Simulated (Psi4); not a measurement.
Frequency calculation, with input and output: C₂HF₃O₂

System: C₂HF₃O₂.
Method: BP86/3-21G, RKS (Psi4 1.11).

The geometry was optimised with BP86/3-21G (4 decimals).

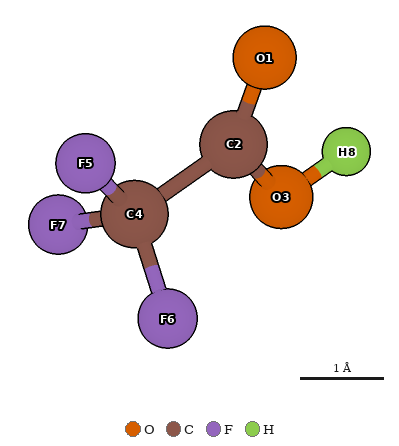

**Figure 1.** The structure (ball-and-stick view, seen at a tilt; atoms are numbered from 1 in the order of the input). Bond lengths as drawn: C–C 1.54 Å, C–F 1.38 Å, C–O 1.23 to 1.38 Å and H–O 1.01 Å.

## The input (run.py)
```python
import numpy as np
from ase.calculators.psi4 import Psi4
from ase.io import read
from ase.vibrations import Vibrations

mol = read('c2hf3o2.sdf')
calc = Psi4(atoms=mol, method='bp86', basis='3-21G', memory='1600MB', num_threads=1, charge=0, multiplicity=1, label='c2hf3o2')
mol.calc = calc

vib = Vibrations(mol, delta=0.005)
vib.run()
vib.summary()
```

## File c2hf3o2.sdf
```

     RDKit          3D

  8  7  0  0  0  0  0  0  0  0999 V2000
    1.7629   -0.3154    0.2351 O   0  0  0  0  0  0  0  0  0  0  0  0
    0.5339   -0.3335    0.2058 C   0  0  0  0  0  0  0  0  0  0  0  0
   -0.2777   -1.3172    0.7361 O   0  0  0  0  0  0  0  0  0  0  0  0
   -0.3751    0.7357   -0.4282 C   0  0  0  0  0  0  0  0  0  0  0  0
    0.4124    1.7281   -0.9638 F   0  0  0  0  0  0  0  0  0  0  0  0
   -1.2181    1.2874    0.5168 F   0  0  0  0  0  0  0  0  0  0  0  0
   -1.1550    0.1877   -1.4281 F   0  0  0  0  0  0  0  0  0  0  0  0
    0.3157   -2.0200    1.1528 H   0  0  0  0  0  0  0  0  0  0  0  0
  2  1  2  0
  3  2  1  0
  4  2  1  0
  5  4  1  0
  6  4  1  0
  7  4  1  0
  8  3  1  0
M  END
$$$$
```

Launched with:
```bash
python run.py
```

## Output
```
gradient() will perform analytic gradient computation.

   => Loading Basis Set <=

    Name: 3-21G
    Role: ORBITAL
    Keyword: BASIS

         ---------------------------------------------------------
                                   SCF
                              RKS Reference
                        1 Threads,   1525 MiB Core
         ---------------------------------------------------------

  ==> Geometry <==

    Molecular point group: c1
    Full point group: C1

    Geometry (in Angstrom), charge = 0, multiplicity = 1:

       Center              X                  Y                   Z               Mass
    ------------   -----------------  -----------------  -----------------  -----------------
         O            1.861772430728    -0.644657285061     0.424511724186    15.994914619570
         C            0.632772430728    -0.662757285061     0.395211724186    12.000000000000
         O           -0.178827569272    -1.646457285061     0.925511724186    15.994914619570
         C           -0.276227569272     0.406442714939    -0.238788275814    12.000000000000
         F            0.511272430728     1.398842714939    -0.774388275814    18.998403162730
         F           -1.119227569272     0.958142714939     0.706211724186    18.998403162730
         F           -1.056127569272    -0.141557285061    -1.238688275814    18.998403162730
         H            0.414572430728    -2.349257285061     1.347211724186     1.007825032230

  Running in c1 symmetry.

  Rotational constants: A =      0.12040  B =      0.08103  C =      0.06659 [cm^-1]
  Rotational constants: A =   3609.48595  B =   2429.06922  C =   1996.33459 [MHz]
  Nuclear repulsion =  329.042254137993325

  Charge       = 0
  Multiplicity = 1
  Electrons    = 56
  Nalpha       = 28
  Nbeta        = 28

  ==> Algorithm <==

  SCF Algorithm Type is DF.
  DIIS enabled.
  MOM disabled.
  Fractional occupation disabled.
  Guess Type is SAD.
  Energy threshold   = 1.00e-08
  Density threshold  = 1.00e-08
  Integral threshold = 1.00e-12

  ==> Primary Basis <==

  Basis Set: 3-21G
    Blend: 3-21G
    Number of shells: 37
    Number of basis functions: 65
    Number of Cartesian functions: 65
    Spherical Harmonics?: false
    Max angular momentum: 1

  ==> DFT Potential <==

   => LibXC <=

    Version 7.1.2

   => Composite Functional: BP86 <=

    BP86 GGA Exchange-Correlation Functional

    Deriv               =              1
    GGA                 =           TRUE
    Meta                =          FALSE

    Exchange Hybrid     =          FALSE
    MP2 Hybrid          =          FALSE

   => Exchange Functionals <=

    1.0000     XC_GGA_X_B88

   => Correlation Functionals <=

    1.0000     XC_GGA_C_P86

   => LibXC Density Thresholds  <==

    XC_GGA_C_P86:  1.00E-15
    XC_GGA_X_B88:  1.00E-15

   => Molecular Quadrature <=

    Radial Scheme          =       TREUTLER
    Pruning Scheme         =           NONE
    Nuclear Scheme         =       TREUTLER

    Blocking Scheme        =         OCTREE
    BS radius alpha        =              1
    Pruning alpha          =              1
    Radial Points          =             75
    Spherical Points       =            302
    Total Points           =         169600
    Total Blocks           =           1320
    Max Points             =            256
    Max Functions          =             61
    Weights Tolerance      =       1.00E-15

   => Loading Basis Set <=

    Name: (3-21G AUX)
    Role: JKFIT
    Keyword: DF_BASIS_SCF

  ==> Integral Setup <==

  DFHelper Memory: AOs need 0.024 GiB; user supplied 0.901 GiB.
  SCF_SUBTYPE=INCORE selected. In-core MEM_DF algorithm will be used.
  Using in-core AOs.

  ==> MemDFJK: Density-Fitted J/K Matrices <==

    J tasked:                   Yes
    K tasked:                    No
    wK tasked:                   No
    Memory [MiB]:               922
    Algorithm:                 Core
    Schwarz Cutoff:           1E-12
    Mask sparsity (%):       7.4320
    Fitting Condition:        1E-10

   => Auxiliary Basis Set <=

  Basis Set: (3-21G AUX)
    Blend: DEF2-UNIVERSAL-JKFIT
    Number of shells: 181
    Number of basis functions: 663
    Number of Cartesian functions: 663
    Spherical Harmonics?: false
    Max angular momentum: 4

  Cached 100.0% of DFT collocation blocks in 0.217 [GiB].

  Minimum eigenvalue in the overlap matrix is 1.2731435987E-02.
  Reciprocal condition number of the overlap matrix is 3.6554047018E-03.
    Using symmetric orthogonalization.

  ==> Pre-Iterations <==

  SCF Guess: Superposition of Atomic Densities via on-the-fly atomic UHF (no occupation information).

   -------------------------
    Irrep   Nso     Nmo
   -------------------------
     A         65      65
   -------------------------
    Total      65      65
   -------------------------

  ==> Iterations <==

                           Total Energy        Delta E     RMS |[F,P]|

   @DF-RKS iter SAD:  -523.45144950113740   -5.23451e+02   0.00000e+00
   @DF-RKS iter   1:  -523.74774606340191   -2.96297e-01   1.06911e-02 DIIS/ADIIS
   @DF-RKS iter   2:  -523.03443774984692    7.13308e-01   2.30698e-02 DIIS/ADIIS
   @DF-RKS iter   3:  -523.82826694335449   -7.93829e-01   6.96424e-03 DIIS/ADIIS
   @DF-RKS iter   4:  -523.89548933972094   -6.72224e-02   2.99261e-03 DIIS/ADIIS
   @DF-RKS iter   5:  -523.91008442528062   -1.45951e-02   4.50953e-04 DIIS/ADIIS
   @DF-RKS iter   6:  -523.91046927704406   -3.84852e-04   1.30934e-04 DIIS/ADIIS
   @DF-RKS iter   7:  -523.91050272353573   -3.34465e-05   2.73231e-05 DIIS
   @DF-RKS iter   8:  -523.91050396162962   -1.23809e-06   1.06762e-05 DIIS
   @DF-RKS iter   9:  -523.91050410783316   -1.46204e-07   3.62957e-06 DIIS
   @DF-RKS iter  10:  -523.91050410808623   -2.53067e-10   2.50148e-07 DIIS
   @DF-RKS iter  11:  -523.91050412815855   -2.00723e-08   1.44478e-07 DIIS
   @DF-RKS iter  12:  -523.91050412819038   -3.18323e-11   2.42395e-08 DIIS
   @DF-RKS iter  13:  -523.91050412819118   -7.95808e-13   1.77968e-09 DIIS
  Energy and wave function converged.

  ==> Post-Iterations <==

   Electrons on quadrature grid:
      Ntotal   =   56.0000066248 ; deviation = 6.625e-06

    Orbital Energies [Eh]
    ---------------------

    Doubly Occupied:

       1A    -24.205661     2A    -24.202902     3A    -24.202121
       4A    -18.767578     5A    -18.720476     6A    -10.108536
       7A    -10.018794     8A     -1.199707     9A     -1.119215
      10A     -1.115517    11A     -1.047192    12A     -0.972907
      13A     -0.696939    14A     -0.584247    15A     -0.532034
      16A     -0.517548    17A     -0.503850    18A     -0.433066
      19A     -0.418653    20A     -0.387312    21A     -0.377532
      22A     -0.377393    23A     -0.353461    24A     -0.347261
      25A     -0.336533    26A     -0.332877    27A     -0.295782
      28A     -0.256269

    Virtual:

      29A     -0.080873    30A      0.022494    31A      0.086577
      32A      0.103387    33A      0.129860    34A      0.138728
      35A      0.232270    36A      0.350239    37A      0.599346
      38A      0.624389    39A      0.644467    40A      0.716843
      41A      0.726968    42A      0.753133    43A      0.875619
      44A      1.043275    45A      1.304410    46A      1.378245
      47A      1.462142    48A      1.469676    49A      1.509579
      50A      1.614258    51A      1.710878    52A      1.711864
      53A      1.752776    54A      1.828581    55A      1.864127
      56A      1.869397    57A      1.913867    58A      1.961259
      59A      1.977033    60A      2.097311    61A      2.934965
      62A      3.109627    63A      3.379008    64A      3.523081
      65A      4.046702

    Final Occupation by Irrep:
              A
    DOCC [    28 ]
    NA   [    28 ]
    NB   [    28 ]

  @DF-RKS Final Energy:  -523.91050412819118

   => Energetics <=

    Nuclear Repulsion Energy =            329.0422541379933250
    One-Electron Energy =               -1378.4612899092055613
    Two-Electron Energy =                 585.0165072276242881
    DFT Exchange-Correlation Energy =     -59.5079755846031659
    Empirical Dispersion Energy =           0.0000000000000000
    VV10 Nonlocal Energy =                  0.0000000000000000
    Total Energy =                       -523.9105041281911781

Computation Completed

Properties will be evaluated at   0.000000,   0.000000,   0.000000 [a0]

Properties computed using the SCF density matrix

 Multipole Moments:

 ------------------------------------------------------------------------------------
     Multipole            Electronic (a.u.)      Nuclear  (a.u.)        Total (a.u.)
 ------------------------------------------------------------------------------------

 L = 1.  Multiply by 2.5417464519 to convert [e a0] to [Debye]
 Dipole X            :         -1.9806405            1.9665551           -0.0140855
 Dipole Y            :          3.5447420           -4.3032994           -0.7585574
 Dipole Z            :         -2.0696976            2.5022932            0.4325957
 Magnitude           :                                                    0.8733537

 ------------------------------------------------------------------------------------

	total time  =          2 seconds =       0.03 minutes

         ------------------------------------------------------------
                                   SCF GRAD
         ------------------------------------------------------------

  ==> Geometry <==

    Molecular point group: c1
    Full point group: C1

    Geometry (in Angstrom), charge = 0, multiplicity = 1:

       Center              X                  Y                   Z               Mass
    ------------   -----------------  -----------------  -----------------  -----------------
         O            1.861772430728    -0.644657285061     0.424511724186    15.994914619570
         C            0.632772430728    -0.662757285061     0.395211724186    12.000000000000
         O           -0.178827569272    -1.646457285061     0.925511724186    15.994914619570
         C           -0.276227569272     0.406442714939    -0.238788275814    12.000000000000
         F            0.511272430728     1.398842714939    -0.774388275814    18.998403162730
         F           -1.119227569272     0.958142714939     0.706211724186    18.998403162730
         F           -1.056127569272    -0.141557285061    -1.238688275814    18.998403162730
         H            0.414572430728    -2.349257285061     1.347211724186     1.007825032230

  Nuclear repulsion =  329.042254137993325

  ==> Basis Set <==

  Basis Set: 3-21G
    Blend: 3-21G
    Number of shells: 37
    Number of basis functions: 65
    Number of Cartesian functions: 65
    Spherical Harmonics?: false
    Max angular momentum: 1

  ==> DFJKGrad: Density-Fitted SCF Gradients <==

    Gradient:                    1
    J tasked:                  Yes
    K tasked:                   No
    wK tasked:                  No
    Integrals threads:           1
    Memory [MiB]:             1144
    Schwarz Cutoff:          1E-12
    Fitting Condition:       1E-10

   => Auxiliary Basis Set <=

  Basis Set: (3-21G AUX)
    Blend: DEF2-UNIVERSAL-JKFIT
    Number of shells: 181
    Number of basis functions: 663
    Number of Cartesian functions: 663
    Spherical Harmonics?: false
    Max angular momentum: 4

  ==> DFT Potential <==

   => LibXC <=

    Version 7.1.2

   => Composite Functional: BP86 <=

    BP86 GGA Exchange-Correlation Functional

    Deriv               =              1
    GGA                 =           TRUE
    Meta                =          FALSE

    Exchange Hybrid     =          FALSE
    MP2 Hybrid          =          FALSE

   => Exchange Functionals <=

    1.0000     XC_GGA_X_B88

   => Correlation Functionals <=

    1.0000     XC_GGA_C_P86

   => LibXC Density Thresholds  <==

    XC_GGA_C_P86:  1.00E-15
    XC_GGA_X_B88:  1.00E-15

   => Molecular Quadrature <=

    Radial Scheme          =       TREUTLER
    Pruning Scheme         =           NONE
    Nuclear Scheme         =       TREUTLER

    Blocking Scheme        =         OCTREE
    BS radius alpha        =              1
    Pruning alpha          =              1
    Radial Points          =             75
    Spherical Points       =            302
    Total Points           =         169600
    Total Blocks           =           1320
    Max Points             =            256
    Max Functions          =             61
    Weights Tolerance      =       1.00E-15

  -Total Gradient:
     Atom            X                  Y                   Z
    ------   -----------------  -----------------  -----------------
       1        0.000024532319     0.000046076231    -0.000078552304
       2       -0.000221929056     0.000301768873    -0.000151885300
       3       -0.000683575633     0.001008604833    -0.000754661891
       4        0.000158029280    -0.000058369611     0.000160298499
       5        0.000063515705     0.000002203206    -0.000004922294
       6       -0.000060946152     0.000002787794    -0.000041186678
       7       -0.000076203533     0.000007641021    -0.000023716839
       8        0.000815401216    -0.001209779465     0.000840747554

	total time  =          1 seconds =       0.02 minutes
```

## Standard output
```
---------------------
  #    meV     cm^-1
---------------------
  0    1.1i      9.0i
  1    0.5i      3.9i
  2    0.4i      3.5i
  3    0.3i      2.5i
  4    0.1i      0.8i
  5    0.3       2.5
  6    3.2      26.0
  7   26.6     214.7
  8   26.8     215.8
  9   45.1     363.8
 10   48.7     392.5
 11   57.3     461.9
 12   67.2     542.2
 13   75.2     606.3
 14   75.7     610.2
 15   90.2     727.8
 16   91.4     737.5
 17  128.8    1039.0
 18  143.5    1157.2
 19  146.5    1181.6
 20  151.6    1222.9
 21  167.4    1350.5
 22  215.4    1737.4
 23  415.1    3347.7
---------------------
Zero-point energy: 0.988 eV
```

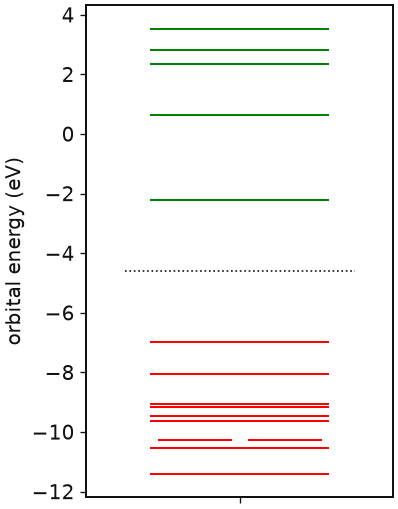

**Figure 2.** Orbital energies near the frontier; the dotted line parts filled from empty levels, and levels within 0.02 eV of each other stand side by side. Highest filled −6.98 eV, lowest empty −2.20 eV, 4.78 eV apart.

## Results in brief

| quantity | value |
| --- | --- |
| outcome | converged |
| total energy | −523.910508 hartree |
| basis functions | 65 |
| HOMO | −6.98 eV |
| LUMO | −2.20 eV |
| dipole moment | 2.22 D |
| hardware | 1 thread of Intel Xeon (Granite Rapids), 12 GiB of memory available, shared host |
| wall time | 2.5 min |
| peak memory | 1.5 GiB |
